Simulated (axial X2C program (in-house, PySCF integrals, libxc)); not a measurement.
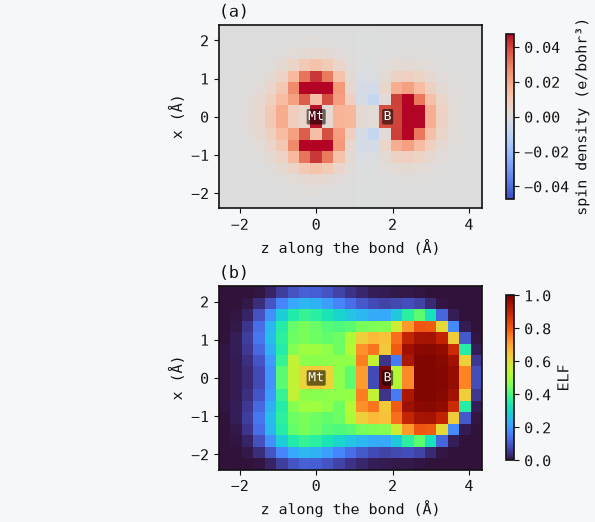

**Figure 1.** (a) spin density; (b) electron localisation function, in a plane that holds the axis, at 1.87 Å, on points 0.3 Å apart (one half computed, the other mirrored); the structure near the nuclei is finer than these points.

Run report: MtB⁺, relativistic diatomic calculation

MtB⁺, single determinant with M_S = 3/2 and |Λ| = 0. Level asked for: PBE0, spin-free X2C-1e, Mt dyall-cv3z, B dyall-v3z (cores contracted) (axial X2C program (in-house, PySCF integrals, libxc)).

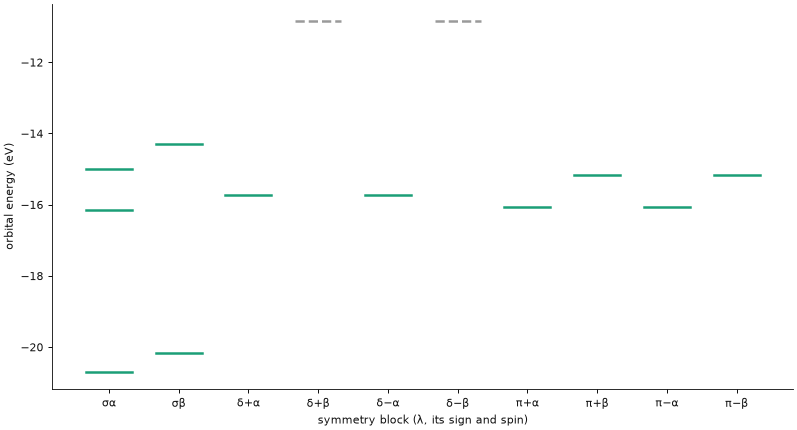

**Figure 2.** Orbital energies near the frontier at 1.87 Å, filled (solid) and empty (dashed); a label such as π−α means λ = −1 and α spin. The highest filled orbital (σβ; 49 % Mt d, 38 % Mt s) lies at −14.29 eV, the lowest empty one (δ+β; 99 % Mt d) at −10.85 eV.

Input and output of the run follow.

## The input
```
{"zs": [109, 5], "q": 1, "bas": ["dyall-cv3z", "dyall-v3z"], "levels": ["PBE0", "HF", "M06"], "cc": true, "r0": 2.14, "thr": -2.0, "nmax": 90, "npts": 10, "nst": 2, "ntry": 6}
```

The line is the task of a batch: nuclear charges, charge, bases, the levels to run, a first guess of the distance and further settings. This report covers PBE0 without spin-orbit coupling. The log is that of the reference distance 1.871 Å, started from orbitals converged before.

Launched within a batch (the task file carries these settings):
```bash
python <driver script> task.json out
```

## The program's output
```
spin-free X2C-1e  PBE0
basis functions 263  fitting functions 1206  grid points 5077
iter        total energy     max residual
   1     -43711.671641194     3.39e-05
   2     -43711.671641212     3.01e-05
   3     -43711.671641217     3.23e-05
   4     -43711.671641225     1.94e-05
converged
one-electron -59147.67384206  Coulomb 15963.77105519  exact exchange -167.10763249  xc functional -514.80423627  nuclear repulsion 154.14301440
```

## Outcome

- outcome: not converged in a step after the SCF shown
- largest ⟨S²⟩ along the curve: 3.76
- hardware: 1 thread of AMD EPYC (Zen 3), 24 GiB of memory available, shared host
- wall time: 0.51 s
- peak memory: 0.76 GiB

## Diagnosis

The SCF whose log is shown converged, but a later step did not. The run therefore gave no full result.
